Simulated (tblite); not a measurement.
Frequency calculation of C$_{5}$H$_{12}$AlClO

C$_{5}$H$_{12}$AlClO, computed with GFN2-xTB harmonic vibrations, gas phase (tblite 0.8.0).

It belongs to a series of runs on one base structure; here: H on C replaced by CH2Cl.

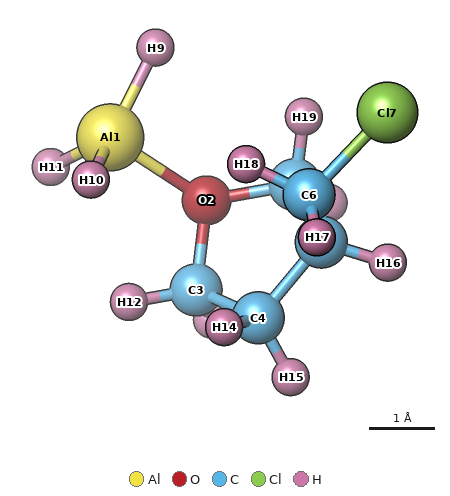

Fig. 1: The structure (ball-and-stick view, seen at a tilt; atoms are numbered from 1 in the order of the input). Sticks mark near contacts. Bond lengths as drawn: Al–H 1.57 to 1.59 Å, Al–O 1.87 Å, C–C 1.52 to 1.54 Å, C–Cl 1.78 Å, C–H 1.09 to 1.10 Å and C–O 1.41 Å.

### Summary

- outcome: converged
- total energy: −722.8296 eV
- zero-point energy: 96.2960 kcal/mol
- hardware: 1 CPU thread, shared host
- wall time: 1.4 s
- peak memory: 0.18 GiB

### Input file
```
{"job": {"kind": "ir", "xc": "GFN2-xTB", "basis": "xTB"}, "charge": 0, "multiplicity": 1}
Al     2.033007     1.157140    -0.754675
O      1.046562     0.180190     0.498189
C      1.003552    -1.208961     0.242459
C     -0.464213    -1.504531    -0.089906
C     -1.228133    -0.283311     0.468185
C     -1.791021     0.570720    -0.660770
Cl    -2.766424     1.905520     0.006733
C     -0.130398     0.483763     1.216388
H      1.601551     2.574448    -0.229647
H      1.386465     0.625921    -2.106086
H      3.439338     0.554098    -0.386361
H      1.689557    -1.407895    -0.583050
H      1.333263    -1.753990     1.134418
H     -0.602236    -1.578400    -1.167442
H     -0.794496    -2.434636     0.367899
H     -2.035875    -0.576305     1.140895
H     -2.448325    -0.007312    -1.309838
H     -0.978739     1.016588    -1.243009
H     -0.267907     1.564646     1.201841
H     -0.030673     0.132985     2.250741
```

The first line tells a small driver script what to run in tblite; the rest is the geometry in Å.

Launched with:
```bash
OMP_NUM_THREADS=1 python <driver script> task.json out
```

### Output
```
mode    cm-1     km/mol
  1      48.0      2.52
  2      74.6      3.06
  3     105.7      3.60
  4     153.5      0.65
  5     163.5      0.43
  6     201.8      1.40
  7     273.1      2.20
  8     325.7      0.64
  9     343.0      5.64
 10     430.4      2.73
 11     483.2     21.03
 12     506.5     23.38
 13     663.3      0.84
 14     690.1      8.22
 15     744.7     14.70
 16     767.3    262.35
 17     784.4    493.43
 18     791.7    567.09
 19     854.2      2.96
 20     874.3     14.27
 21     915.7      5.76
 22     961.0     21.73
 23     971.4     16.98
 24    1016.0      2.91
 25    1021.7      4.24
 26    1083.6     15.26
 27    1097.1      5.64
 28    1113.9     33.03
 29    1138.2      1.55
 30    1177.5     11.42
 31    1190.7      0.24
 32    1216.6      6.56
 33    1233.8      4.23
 34    1247.6      5.61
 35    1280.2      6.58
 36    1297.5      3.00
 37    1310.8      3.29
 38    1320.5      1.63
 39    1423.8      5.26
 40    1450.7      1.31
 41    1459.3      6.39
 42    1476.1      7.57
 43    1582.5    330.50
 44    1658.0    215.50
 45    1665.3    353.04
 46    2920.8     20.87
 47    2924.0     35.27
 48    2929.6      1.68
 49    2975.5      5.95
 50    2983.4     11.09
 51    2986.5      8.98
 52    3007.5      3.52
 53    3017.6     15.82
 54    3026.9     14.58
```

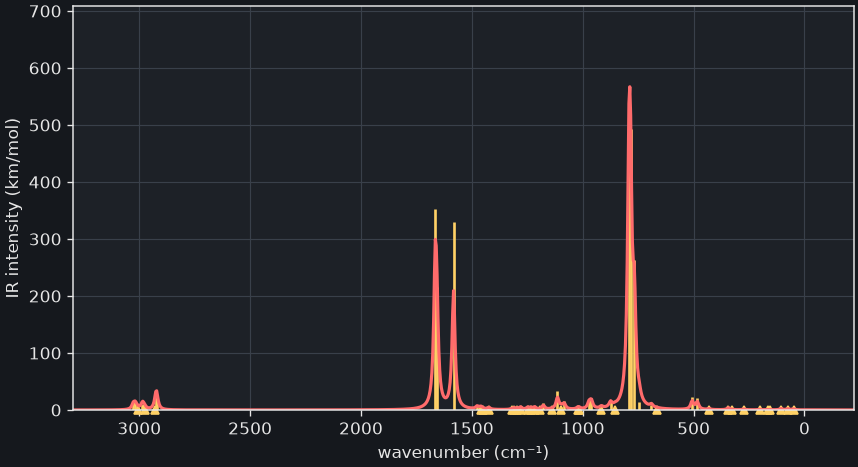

Fig. 2: Harmonic infrared spectrum, unscaled: sticks (degenerate modes added up, dark ones marked on the axis) with a Lorentzian envelope of 16 cm⁻¹ full width, scaled to the tallest stick. 54 modes from 48 to 3027 cm⁻¹, none imaginary. The strongest line is at 792 cm⁻¹ (567 km/mol).

Hardware: one thread of Arm Neoverse N1. The machine was shared with other jobs.
